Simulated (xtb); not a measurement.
# Calculation of the molecule and its ions, with input and output: SnHCl3

System: SnHCl3.
Method: GFN2-xTB, GBSA solvent n-hexane (xtb 6.7.1).

The geometry was optimised with GFN2-xTB.

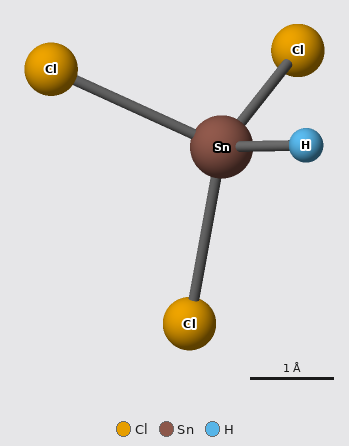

Fig. 1: The input geometry (ball-and-stick view, seen at a tilt). Sticks mark near contacts.

## Input (in.coord)
```
$coord angs
     0.3330100    -0.9555100     2.0022300  Cl
     0.1594000    -0.0242800    -0.0962400  Sn
    -0.5406300     2.1496600     0.2027900  Cl
    -1.5568900    -1.1261800    -1.1659600  Cl
     1.6550000    -0.1174900    -0.9842100  H
$end
```

## File .CHRG
```
0
```

## File .UHF
```
0
```

## File xcontrol
```
$scc
   temp=100
$end
```

Command:
```bash
xtb in.coord --gfn 2 -I xcontrol --vipea --norestart --gbsa n-hexane | tee xtb.out
```

## What the program printed
```
* xtb version 6.7.1
   ID    Z sym.   atoms
    1   17 Cl     1, 3, 4
    2   50 Sn     2
    3    1 H      5

           -------------------------------------------------
          |                Calculation Setup                |
           -------------------------------------------------

          program call               : xtb in.coord --gfn 2 -I xcontrol --vipea --norestart --gbsa n-hexane
          coordinate file            : in.coord
          omp threads                :                     1

           -------------------------------------------------
          |                 G F N 2 - x T B                 |
           -------------------------------------------------

      * Hamiltonian:
        H0-scaling (s, p, d)           1.850000    2.230000    2.230000
        zeta-weighting                 0.500000
      * Dispersion:
        s8                             2.700000
        a1                             0.520000
        a2                             5.000000
        s9                             5.000000
      * Repulsion:
        kExp                           1.500000    1.000000
        rExp                           1.000000
      * Coulomb:
        alpha                          2.000000
        third order                    shell-resolved
        anisotropic                    true
        a3                             3.000000
        a5                             4.000000
        cn-shift                       1.200000
        cn-exp                         4.000000
        max-rad                        5.000000

      * Solvation model:               GBSA
        Solvent                        n-hexane
        Parameter file                 internal GFN2-xTB/GBSA
        Dielectric constant                1.8800E+00
        Reference state                gsolv [1 M gas/solution]
        Free energy shift                  4.6913E-03 Eh       2.9438E+00 kcal/mol
        Temperature                        2.9815E+02 K
        Density                            6.6000E-01 kg/L
        Solvent mass                       8.6180E+01 g/mol
        Interaction kernel             Still
        Born radius scaling (c1)           1.3505E+00
        Born radii integrator          GBOBC
        Born offset                        0.0000E+00 a0       0.0000E+00 AA
        H-bond correction              false
        Ion screening                  false
        Surface tension                    1.0000E-05 Eh       1.5569E+01 dyn/cm
        Grid points                               230 per atom

          ...................................................
          :                      SETUP                      :
          :.................................................:
          :  # basis functions                  41          :
          :  # atomic orbitals                  37          :
          :  # shells                           13          :
          :  # electrons                        26          :
          :  max. iterations                   250          :
          :  Hamiltonian                  GFN2-xTB          :
          :  restarted?                      false          :
          :  GBSA solvation                   true          :
          :  PC potential                    false          :
          :  electronic temp.          100.0000000     K    :
          :  accuracy                    1.0000000          :
          :  -> integral cutoff          0.2500000E+02      :
          :  -> integral neglect         0.1000000E-07      :
          :  -> SCF convergence          0.1000000E-05 Eh   :
          :  -> wf. convergence          0.1000000E-03 e    :
          :  Broyden damping             0.4000000          :
          :  net charge                          0          :
          :  unpaired electrons                  0          :
          ...................................................

 iter      E             dE          RMSdq      gap      omega  full diag
   1    -15.6167015 -0.156167E+02  0.997E+00    3.14       0.0  T
   2    -15.3211386  0.295563E+00  0.150E+01    4.61       1.0  T
   3    -16.2923987 -0.971260E+00  0.543E+00    3.80       1.0  T
   4    -16.3855332 -0.931345E-01  0.177E+00    3.44       1.0  T
   5    -16.3738997  0.116335E-01  0.168E+00    3.30       1.0  T
   6    -16.3863262 -0.124265E-01  0.405E-01    3.42       1.0  T
   7    -16.3863604 -0.342798E-04  0.135E-01    3.43       1.0  T
   8    -16.3863705 -0.100144E-04  0.801E-02    3.42       1.0  T
   9    -16.3863680  0.248488E-05  0.695E-02    3.42       1.0  T
  10    -16.3863719 -0.396790E-05  0.622E-02    3.41       1.0  T
  11    -16.3863804 -0.845303E-05  0.151E-02    3.42       3.0  T
  12    -16.3863812 -0.779052E-06  0.216E-03    3.42      20.7  T
  13    -16.3863812 -0.266846E-07  0.708E-04    3.42      63.2  T
  14    -16.3863812  0.159407E-08  0.654E-04    3.42      68.4  T

   *** convergence criteria satisfied after 14 iterations ***

         #    Occupation            Energy/Eh            Energy/eV
      -------------------------------------------------------------
         1        2.0000           -1.0725088             -29.1845
       ...           ...                  ...                  ...
         7        2.0000           -0.4846458             -13.1879
         8        2.0000           -0.4585636             -12.4782
         9        2.0000           -0.4585553             -12.4779
        10        2.0000           -0.4533891             -12.3373
        11        2.0000           -0.4496517             -12.2356
        12        2.0000           -0.4496231             -12.2349
        13        2.0000           -0.4483398             -12.1999 (HOMO)
        14                         -0.3227178              -8.7816 (LUMO)
        15                         -0.1439426              -3.9169
        16                         -0.1438009              -3.9130
        17                         -0.1113215              -3.0292
        18                         -0.0387965              -1.0557
       ...                                ...                  ...
        37                          0.5755716              15.6621
      -------------------------------------------------------------
                  HL-Gap            0.1256220 Eh            3.4183 eV
             Fermi-level           -0.3855288 Eh          -10.4908 eV

 SCC (total)                   0 d,  0 h,  0 min,  0.007 sec
 SCC setup                      ...        0 min,  0.000 sec (  2.184%)
 Dispersion                     ...        0 min,  0.000 sec (  0.350%)
 classical contributions        ...        0 min,  0.000 sec (  0.084%)
 integral evaluation            ...        0 min,  0.001 sec ( 13.762%)
 iterations                     ...        0 min,  0.004 sec ( 61.538%)
 molecular gradient             ...        0 min,  0.001 sec ( 20.966%)
 printout                       ...        0 min,  0.000 sec (  0.898%)

         :::::::::::::::::::::::::::::::::::::::::::::::::::::
         ::                     SUMMARY                     ::
         :::::::::::::::::::::::::::::::::::::::::::::::::::::
         :: total energy             -16.379389736988 Eh    ::
         :: w/o Gsasa/hb/shift       -16.372976460182 Eh    ::
         :: gradient norm              0.005710526352 Eh/a0 ::
         :: HOMO-LUMO gap              3.418349257891 eV    ::
         ::.................................................::
         :: SCC energy               -16.386377700679 Eh    ::
         :: -> isotropic ES           -0.005071618163 Eh    ::
         :: -> anisotropic ES          0.000868349752 Eh    ::
         :: -> anisotropic XC          0.000958530467 Eh    ::
         :: -> dispersion             -0.004945154067 Eh    ::
         :: -> Gsolv                  -0.008353540324 Eh    ::
         ::    -> Gelec               -0.001940263518 Eh    ::
         ::    -> Gsasa               -0.011104565274 Eh    ::
         ::    -> Ghb                  0.000000000000 Eh    ::
         ::    -> Gshift               0.004691288468 Eh    ::
         :: repulsion energy           0.006987963690 Eh    ::
         :: add. restraining           0.000000000000 Eh    ::
         :: total charge              -0.000000000000 e     ::
         :::::::::::::::::::::::::::::::::::::::::::::::::::::

           -------------------------------------------------
          |        vertical delta SCC IP calculation        |
           -------------------------------------------------

 iter      E             dE          RMSdq      gap      omega  full diag
   1    -15.8718861 -0.158719E+02  0.365E+00    3.42       0.0  T
   2    -15.8731232 -0.123716E-02  0.285E+00    3.64       1.0  T
   3    -15.8534665  0.196567E-01  0.431E+00    3.51       1.0  T
   4    -15.8773807 -0.239142E-01  0.169E+00    3.62       1.0  T
   5    -15.8604935  0.168872E-01  0.337E+00    3.70       1.0  T
   6    -15.8757304 -0.152370E-01  0.194E+00    3.70       1.0  T
   7    -15.8654678  0.102626E-01  0.282E+00    3.63       1.0  T
   8    -15.8767259 -0.112581E-01  0.168E+00    3.65       1.0  T
   9    -15.8750651  0.166079E-02  0.145E+00    3.70       1.0  T
  10    -15.8777294 -0.266421E-02  0.111E+00    3.69       1.0  T
  11    -15.8767609  0.968500E-03  0.141E+00    3.73       1.0  T
  12    -15.8779920 -0.123110E-02  0.102E+00    3.72       1.0  T
  13    -15.8792825 -0.129057E-02  0.704E-01    3.73       1.0  T
  14    -15.8795961 -0.313575E-03  0.457E-01    3.73       1.0  T
  15    -15.8792771  0.319021E-03  0.481E-01    3.73       1.0  T
  16    -15.8795227 -0.245604E-03  0.354E-01    3.73       1.0  T
  17    -15.8797067 -0.184025E-03  0.196E-01    3.73       1.0  T
  18    -15.8797200 -0.132382E-04  0.246E-01    3.73       1.0  T
  19    -15.8797494 -0.293975E-04  0.163E-01    3.73       1.0  T
  20    -15.8797730 -0.236130E-04  0.931E-02    3.73       1.0  T
  21    -15.8797827 -0.975313E-05  0.231E-02    3.73       1.9  T
  22    -15.8797830 -0.312497E-06  0.155E-02    3.73       2.9  T
  23    -15.8797832 -0.198118E-06  0.803E-03    3.73       5.6  T
  24    -15.8797833 -0.773502E-07  0.558E-03    3.73       8.0  T
  25    -15.8797833 -0.192772E-07  0.506E-03    3.73       8.8  T
  26    -15.8797833 -0.203348E-07  0.276E-03    3.73      16.2  T
  27    -15.8797834 -0.580455E-08  0.187E-03    3.73      23.9  T
  28    -15.8797834 -0.424645E-08  0.112E-03    3.73      39.9  T
  29    -15.8797834 -0.111696E-08  0.656E-04    3.73      68.2  T
  30    -15.8797834 -0.871898E-09  0.190E-04    3.73     235.8  T
     SCC iter.                  ...        0 min,  0.008 sec
     gradient                   ...        0 min,  0.001 sec
------------------------------------------------------------------------
empirical IP shift (eV):    4.8455
delta SCC IP (eV):    8.9397
------------------------------------------------------------------------
           -------------------------------------------------
          |        vertical delta SCC EA calculation        |
           -------------------------------------------------

 iter      E             dE          RMSdq      gap      omega  full diag
   1    -16.6248422 -0.166248E+02  0.525E+00    4.66       0.0  T
   2    -16.6347426 -0.990039E-02  0.527E+00    5.40       1.0  T
   3    -16.6508931 -0.161505E-01  0.342E+00    5.05       1.0  T
   4    -16.6507682  0.124863E-03  0.211E+00    5.35       1.0  T
   5    -16.6581033 -0.733508E-02  0.111E+00    5.00       1.0  T
   6    -16.6616584 -0.355514E-02  0.322E-01    5.21       1.0  T
   7    -16.6617142 -0.557875E-04  0.923E-02    5.22       1.0  T
   8    -16.6617198 -0.560304E-05  0.387E-02    5.23       1.2  T
   9    -16.6617227 -0.288236E-05  0.147E-02    5.23       3.0  T
  10    -16.6617230 -0.276465E-06  0.793E-03    5.23       5.6  T
  11    -16.6617231 -0.823090E-07  0.422E-03    5.23      10.6  T
  12    -16.6617231 -0.683848E-07  0.776E-04    5.23      57.7  T
  13    -16.6617231 -0.334541E-08  0.413E-04    5.23     108.4  T
     SCC iter.                  ...        0 min,  0.003 sec
     gradient                   ...        0 min,  0.001 sec
------------------------------------------------------------------------
empirical EA shift (eV):    4.8455
delta SCC EA (eV):    2.6469
------------------------------------------------------------------------
           -------------------------------------------------
          |                Property Printout                |
           -------------------------------------------------

    * Orbital Energies and Occupations

         #    Occupation            Energy/Eh            Energy/eV
      -------------------------------------------------------------
         1        2.0000           -0.9835423             -26.7635
         2        2.0000           -0.9806637             -26.6852
         3        2.0000           -0.9806170             -26.6839
         4        2.0000           -0.7072846             -19.2462
         5        2.0000           -0.3848836             -10.4732
         6        2.0000           -0.3848503             -10.4723
         7        2.0000           -0.3836117             -10.4386
         8        2.0000           -0.3625827              -9.8664
         9        2.0000           -0.3625740              -9.8661
        10        2.0000           -0.3564104              -9.6984
        11        2.0000           -0.3551192              -9.6633
        12        2.0000           -0.3550992              -9.6627
        13        2.0000           -0.3543192              -9.6415
        14        1.0000           -0.2297006              -6.2505 (HOMO)
        15                         -0.0374837              -1.0200 (LUMO)
        16                         -0.0373309              -1.0158
        17                         -0.0058135              -0.1582
        18                          0.0672386               1.8297
        19                          0.0673092               1.8316
        20                          0.1064652               2.8971
        21                          0.1064912               2.8978
        22                          0.1068075               2.9064
        23                          0.1068531               2.9076
        24                          0.1072325               2.9179
        25                          0.1072470               2.9183
       ...                                ...                  ...
        37                          0.6847589              18.6332
      -------------------------------------------------------------
                  HL-Gap            0.1922169 Eh            5.2305 eV
             Fermi-level           -0.2128010 Eh           -5.7906 eV

     #   Z          covCN         q      C6AA      α(0)
     1  17          0.809    -0.413   112.547    16.229
     2  50          3.342     0.457   324.276    33.545
     3  17          0.809    -0.414   112.571    16.231
     4  17          0.809    -0.414   112.564    16.230
     5   1          0.915    -0.216    12.092     5.439

 Mol. C6AA /au·bohr⁶  :       2823.694067
 Mol. C8AA /au·bohr⁸  :     174624.758073
 Mol. α(0) /au        :         87.674101

Wiberg/Mayer (AO) data.
largest (>0.10) Wiberg bond orders for each atom

 ---------------------------------------------------------------------------
     #   Z sym  total        # sym  WBO       # sym  WBO       # sym  WBO
 ---------------------------------------------------------------------------
     1  17      1.005 --     2      0.765
     2  50      2.871 --     1      0.765     4      0.765     3      0.764
                             5      0.577
     3  17      1.004 --     2      0.764
     4  17      1.004 --     2      0.765
     5   1      0.860 --     2      0.577
 ---------------------------------------------------------------------------

Topologies differ in total number of bonds
Writing topology from bond orders to xtbtopo.mol

molecular dipole:
                 x           y           z       tot (Debye)
 q only:        0.844      -0.028      -0.493
   full:        1.108      -0.044      -0.651       3.268
molecular quadrupole (traceless):
                xx          xy          yy          xz          yz          zz
 q only:        3.145      -0.390      -2.582      -3.413       0.231      -0.563
  q+dip:        5.369      -0.653      -4.394      -5.819       0.392      -0.974
   full:        5.059      -0.618      -4.140      -5.483       0.372      -0.919

           -------------------------------------------------
          | TOTAL ENERGY              -16.654731680101 Eh   |
          | GRADIENT NORM               0.105511869495 Eh/α |
          | HOMO-LUMO GAP               5.230488114571 eV   |
           -------------------------------------------------

------------------------------------------------------------------------
------------------------------------------------------------------------
 total:
 *  cpu-time:     0 d,  0 h,  0 min,  0.032 sec
 * ratio c/w:     1.000 speedup
 SCF:
 *  cpu-time:     0 d,  0 h,  0 min,  0.024 sec
 * ratio c/w:     1.000 speedup
```

## Standard error
```
normal termination of xtb
```

## Key numbers

```csv
quantity,value
outcome,converged
electrons treated,26
total energy,−16.379390 hartree
dispersion energy,−0.004945 hartree
solvation energy,−0.008354 hartree
basis functions,41
hardware,"1 thread of Arm Neoverse V1, 24 GiB of memory available, shared host"
peak memory,0.073 GiB
```

## Notes

Settings noted for this run: method = gfn2-xtb; task = vipea; x = {"etemp": 100}; geo = {"prev": 1}; partner = base; sm = GBSA; solvent = n-hexane.
